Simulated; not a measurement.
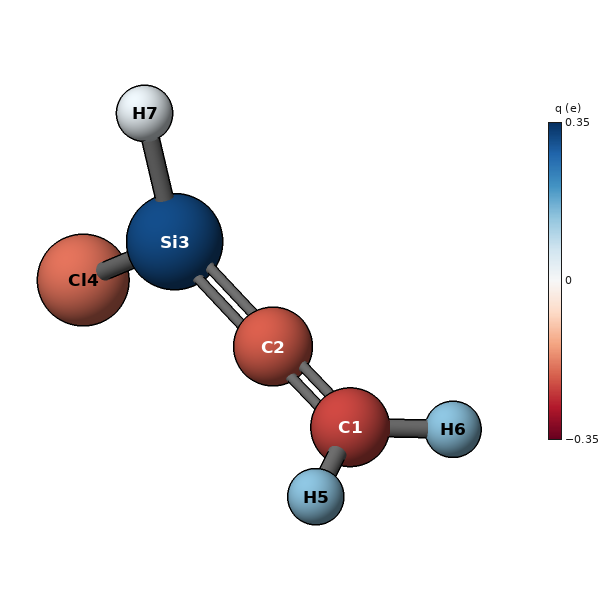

Atoms are coloured by their Mulliken charges. The geometry was computed by an optimisation with PBE0-D4/def2-TZVP. No frequency run is at hand to confirm it as a minimum. Method: RKS PBE0-D4/def2-TZVP.

> Which atom carries the highest charge (most positive or least negative)?

Si3 (0.31 e).

> And the lowest?

C1 (−0.23 e).

List the Mulliken charges.

| atom | value (e) |
| --- | --- |
| C1 | −0.23 |
| C2 | −0.21 |
| Si3 | 0.31 |
| Cl4 | −0.19 |
| H5 | 0.15 |
| H6 | 0.15 |
| H7 | 0.03 |

Mulliken values depend strongly on the basis set and can even reverse the polarity of a bond.

Timing: the PBE0-D4/def2-TZVP relaxation behind this (7 atoms in its input) took 12 s (wall time) on 2 threads of AMD EPYC 9R45. The host was shared, so the time is rough. The program was a development build.
